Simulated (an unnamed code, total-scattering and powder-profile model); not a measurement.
**CrFeSiN: what the settings do to G(r)**

Space group P-3m1 (no. 164), a = 2.8114 Å, c = 11.8413 Å.

| site | atom | x | y | z |
| --- | --- | --- | --- | --- |
| 2d | Fe | 1/3 | 2/3 | 0.0893 |
| 2d | Cr | 2/3 | 1/3 | 0.5914 |
| 2d | Si | 2/3 | 1/3 | 0.2450 |
| 1a | N | 0 | 0 | 0 |
| 1b | N | 0 | 0 | 1/2 |

A made-up structure: cell and coordinates come from a PBE relaxation of a made-up starting structure.

G(r) = 4πr[ρ(r) − ρ₀] is calculated in real space: each pair gives a Gaussian of variance (Ui + Uj)(1 − δ₂/r² + Qbroad²r²) and weight bi bj/⟨b⟩², damped by exp(−(Qdamp r)²/2) and cut at Qmax. Base settings: neutron weights, Uiso Fe 0.0042, Cr 0.0038, Si 0.0053, N 0.0058 Å², Qmax 30 Å⁻¹, Qdamp 0.006 Å⁻¹, Qbroad 0.02 Å⁻¹, δ₂ 2.5 Å², r up to 12.0 Å.

Maxima of clear prominence from the shortest distance on (24 at most), r in Å (G in Å⁻²): 1.94 (11.1), 2.80 (9.4), 3.41 (3.9), 3.82 (-1.0), 4.42 (4.7), 4.81 (7.1), 5.15 (0.3), 5.93 (1.4), 6.18 (1.9), 6.53 (5.5), 7.40 (4.9), 8.35 (5.6), 9.17 (3.5), 9.48 (1.2), 9.92 (2.7), 10.85 (4.9), 11.48 (4.1).

Change: Qmax to 12.

Maxima: 1.94 (4.1), 2.73 (7.0), 3.40 (1.6), 4.87 (4.4), 6.00 (1.7), 6.55 (4.1), 7.47 (4.9), 8.36 (5.9), 9.25 (2.9), 10.05 (2.2), 10.85 (4.0), 11.57 (5.6). Against the base, the maximum nearest 1.94 Å goes from 11.1 to 4.1 Å⁻² (shells may merge or split there), the r.m.s. of G beyond 8.4 Å goes from 3.14 to 3.03, the largest change of G is -6.9 Å⁻², at 1.9 Å and the ripple well below the shortest distance goes from 0.08 to 0.61. Qmax sets the resolution: a lower cut widens all peaks alike and adds ripples of period 2π/Qmax.

Change: Qmax removed.

Maxima: 1.94 (12.3), 2.80 (9.4), 3.41 (4.0), 3.81 (-0.9), 4.42 (4.8), 4.82 (7.1), 5.15 (0.2), 5.93 (1.4), 6.17 (1.9), 6.53 (5.6), 7.40 (4.9), 8.36 (5.7), 9.17 (3.5), 9.48 (1.2), 9.92 (2.6), 10.85 (5.0), 11.49 (4.1). Against the base, the maximum nearest 1.94 Å goes from 11.1 to 12.3 Å⁻² (shells may merge or split there), the r.m.s. of G beyond 8.4 Å goes from 3.14 to 3.14, the largest change of G is +1.1 Å⁻², at 1.9 Å and the ripple well below the shortest distance goes from 0.08 to 0.00. Qmax sets the resolution: a lower cut widens all peaks alike and adds ripples of period 2π/Qmax.

Change: Qdamp to 0.005.

Maxima: 1.94 (11.2), 2.80 (9.4), 3.41 (3.9), 3.82 (-1.0), 4.42 (4.7), 4.81 (7.1), 5.15 (0.3), 5.93 (1.4), 6.18 (1.9), 6.53 (5.5), 7.40 (4.9), 8.35 (5.7), 9.17 (3.5), 9.48 (1.2), 9.92 (2.7), 10.85 (4.9), 11.48 (4.1). Against the base, the maximum nearest 1.94 Å goes from 11.1 to 11.2 Å⁻² (shells may merge or split there), the r.m.s. of G beyond 8.4 Å goes from 3.14 to 3.14 and the largest change of G is -0.0 Å⁻², at 11.2 Å. Qdamp scales G by exp(−(Qdamp r)²/2), so it lowers the near peaks least.

Change: δ₂ to 0.

Maxima: 1.94 (6.1), 2.79 (7.7), 3.40 (3.1), 3.81 (-1.1), 4.42 (4.2), 4.81 (6.8), 5.93 (1.2), 6.17 (1.7), 6.53 (5.3), 7.40 (4.8), 8.35 (5.6), 9.17 (3.5), 9.48 (1.1), 9.92 (2.6), 10.85 (4.9), 11.49 (4.1). Against the base, the maximum nearest 1.94 Å goes from 11.1 to 6.1 Å⁻² (shells may merge or split there), the r.m.s. of G beyond 8.4 Å goes from 3.14 to 3.11, the largest change of G is -4.9 Å⁻², at 1.9 Å and the ripple well below the shortest distance goes from 0.08 to 0.01. δ₂ narrows mostly the nearest peaks, as correlated motion does.

**Question.** One more setting was changed from the base, and the maxima became 1.94 (3.0), 2.79 (11.5), 3.41 (-1.1), 3.82 (2.3), 4.78 (14.4), 5.62 (-1.2), 6.18 (10.6), 6.79 (5.0), 7.37 (11.0), 8.37 (15.6), 8.79 (-1.1), 9.24 (9.0), 10.10 (3.7), 10.47 (-0.7), 10.84 (14.8), 11.53 (6.0), 11.88 (-1.8). Which, and how?

Against the base, the maximum nearest 1.94 Å goes from 11.1 to 3.0 Å⁻² (shells may merge or split there), the r.m.s. of G beyond 8.4 Å goes from 3.14 to 5.43, the largest change of G is +9.8 Å⁻², at 10.8 Å and the ripple well below the shortest distance goes from 0.08 to 0.04. The change: the radiation to x-rays. Distances stay, weights change with bi bj.

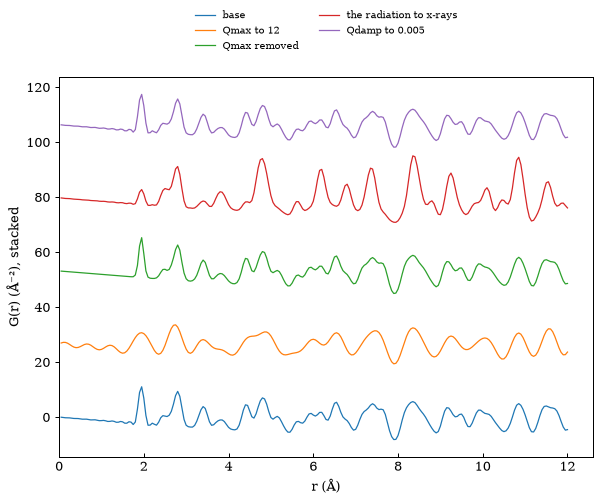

Measured cost of a run of the study that this comes from (unnamed code, cell relaxation, PBE, spin-polarised, CrFeSiN, 8 atoms, k-mesh 11×11×3, cutoff 420 eV): 86 s on 4 threads of Intel Xeon Platinum 8581C at 2.10GHz (Emerald Rapids), shared host.

[A formula made up here can match a known compound.]
